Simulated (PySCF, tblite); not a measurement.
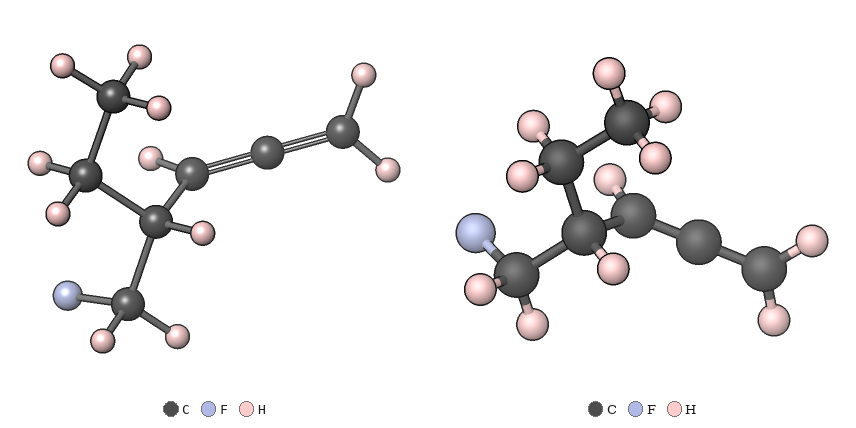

The same structure drawn twice, from different directions.

The computed structure is the end point of a GFN2-xTB optimisation. A GFN2-xTB frequency run at this geometry shows a minimum.

Description:

It has 19 atoms: 7 carbon, 11 hydrogen and 1 fluorine (C₇H₁₁F). As SMILES it reads `C=C=C[C@@H](CC)CF`. It has no ring. Among its groups: C–F bond. This geometry has C1 symmetry. Coordination: 2 C trigonal planar; 1 C linear; 4 C tetrahedral.

More results for the same structure follow; atom numbers are the same in all pictures, views and colours differ.

**Shape**

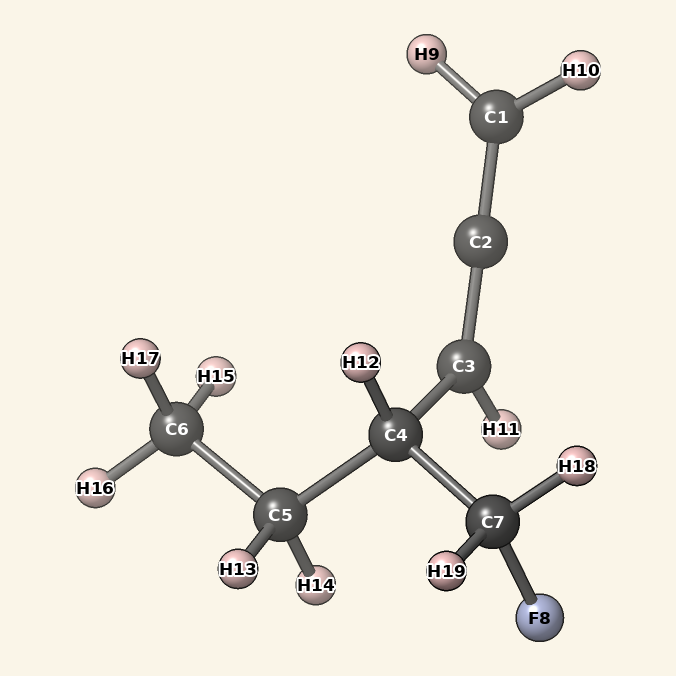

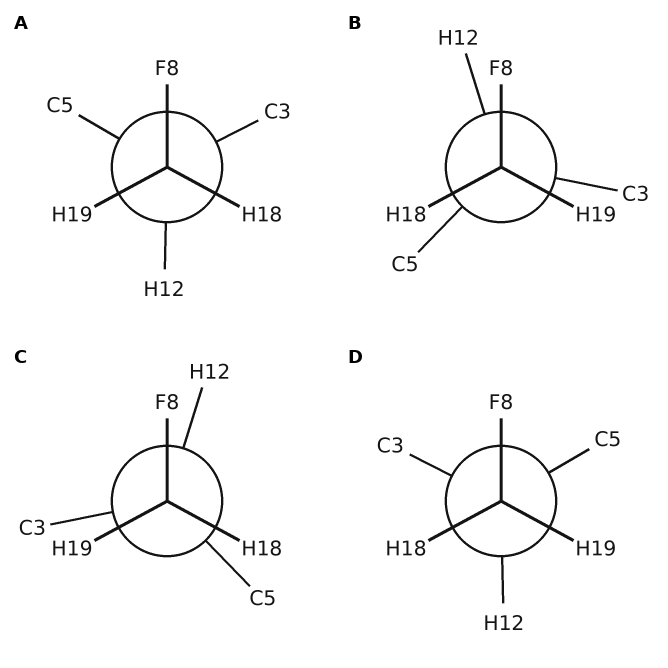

Distant atoms are faded towards the background colour. Bonds that would overlap in a projection are set slightly apart. A GFN2-xTB frequency run at this geometry shows a minimum.

> Which Newman projection shows the view along C7–C4, with C7 in front?

D. The torsion angle F8–C7–C4–C5 is 59°, synclinal (gauche).

**NMR shielding**

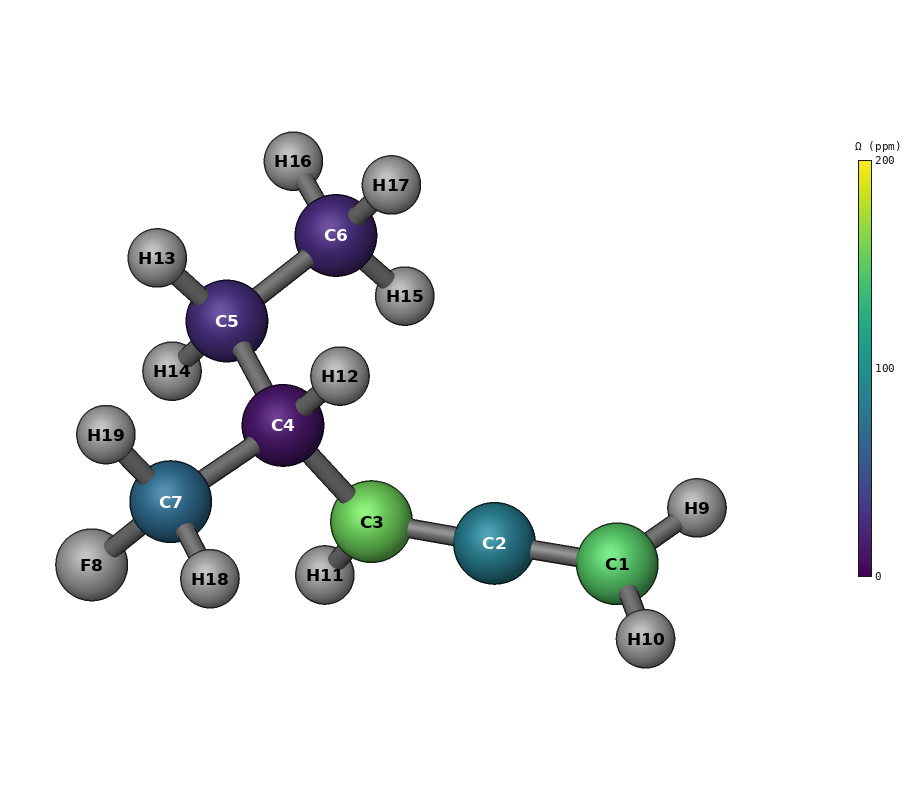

The C atoms are coloured by the span of their shielding tensor. A GFN2-xTB frequency run at this geometry shows a minimum. Properties computed with GIAO PBE0/pcSseg-1 NMR shielding, non-relativistic, gas phase (PySCF 2.14.0). Principal shieldings σ11 ≤ σ22 ≤ σ33, span Ω = σ33 − σ11, skew κ = 3(σiso − σ22)/Ω.

Give the shielding tensors of the C atoms.

```tsv
atom	σ11	σ22	σ33	σiso	Ω	κ
C1	24.1	134.4	171.1	109.8	147.0	−0.50
C2	−69.4	−46.0	13.5	−34.0	82.9	0.44
C3	2.6	110.0	158.0	90.2	155.4	−0.38
C4	129.8	137.2	141.8	136.3	12.0	−0.23
C5	144.9	157.8	172.0	158.2	27.1	0.04
C6	160.8	168.1	185.3	171.4	24.4	0.41
C7	64.9	85.2	133.8	94.6	68.8	0.41
```

Shieldings and span in ppm.

**Charges**

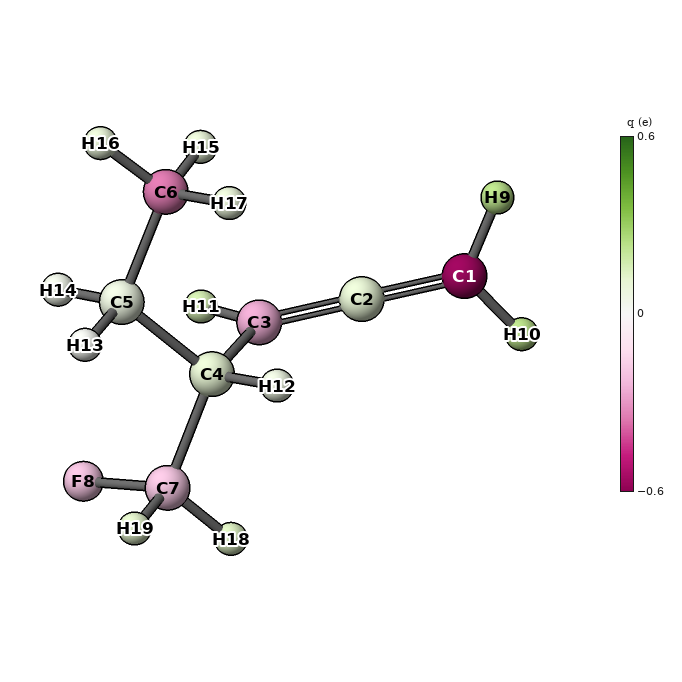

Atoms are coloured by their ESP-fitted charges. A GFN2-xTB frequency run at this geometry shows a minimum. Properties computed with PBE0/pcSseg-1, gas phase (PySCF 2.14.0).

> Which atom carries the highest charge (most positive or least negative)?

H9, H10 (0.23 e).

> And the lowest?

C1 (−0.56 e).

List the ESP-fitted charges.

```
atom  value (e)
  C1      −0.56
  C2       0.10
  C3      −0.25
  C4       0.11
  C5       0.06
  C6      −0.35
  C7      −0.19
  F8      −0.19
  H9       0.23
 H10       0.23
 H11       0.17
 H12       0.06
 H13       0.02
 H14       0.04
 H15       0.09
 H16       0.09
 H17       0.09
 H18       0.14
 H19       0.12
```

**Bond orders**

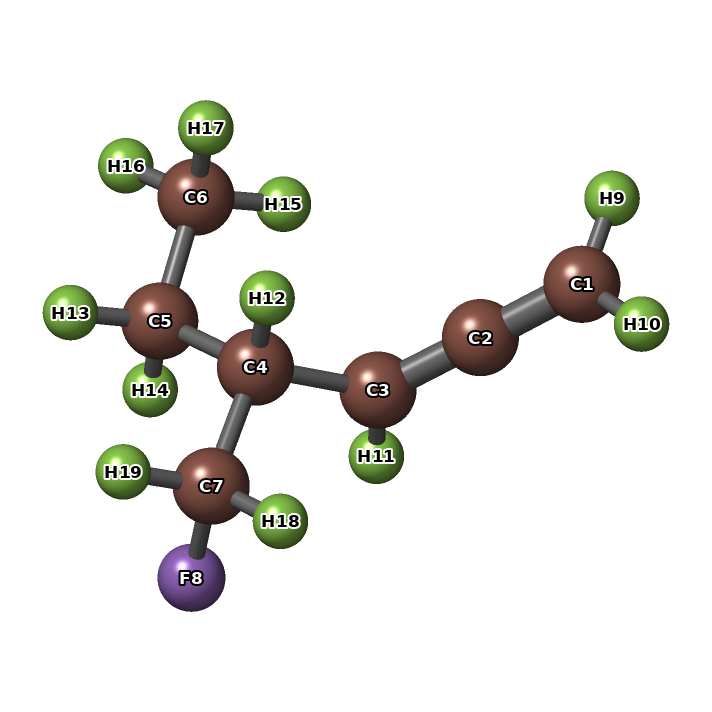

The thickness of each stick grows with its Mayer bond order. A GFN2-xTB frequency run at this geometry shows a minimum. Level of theory: PBE0/pcSseg-1 (PySCF 2.14.0).

> Which bond between heavy atoms has the highest Mayer bond order?

C1–C2, 2.09, at a length of 1.294 Å.

List the Mayer bond orders of C1–C2, C2–C3, C3–C4, C4–C5, C4–C7, C5–C6, C7–F8 (bonds between heavy atoms, one of each equivalent set).

```json
{"bond": "C1–C2", "Mayer order": "2.09", "length (Å)": "1.294"}
{"bond": "C2–C3", "Mayer order": "1.90", "length (Å)": "1.296"}
{"bond": "C3–C4", "Mayer order": "0.98", "length (Å)": "1.508"}
{"bond": "C4–C5", "Mayer order": "0.99", "length (Å)": "1.534"}
{"bond": "C4–C7", "Mayer order": "1.03", "length (Å)": "1.532"}
{"bond": "C5–C6", "Mayer order": "1.07", "length (Å)": "1.523"}
{"bond": "C7–F8", "Mayer order": "0.88", "length (Å)": "1.374"}
```

Wall-clock with 19 atoms in the input: PBE0/pcSseg-1 NMR shielding in PySCF, 54 s, on one thread of Arm Neoverse N1. The hosts were shared with other jobs.
